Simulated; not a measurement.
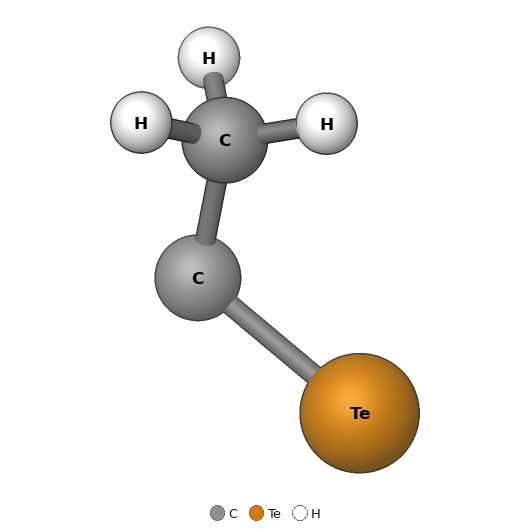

State: charge −1, singlet. Computed geometry: PBE0-D4/def2-TZVPD optimisation. No frequency run is at hand to confirm it as a minimum. Level of theory: RHF-CCSD(T), frozen core/def2-TZVPPD, core potentials on Te.

What is the T1 diagnostic?

Answer. 0.028.

Timing: the CCSD(T)/def2-TZVPPD run behind this (6 atoms in its input) took 1.7 min of wall time on 2 threads of Arm Neoverse V1. The host was shared, and the program was a development build.
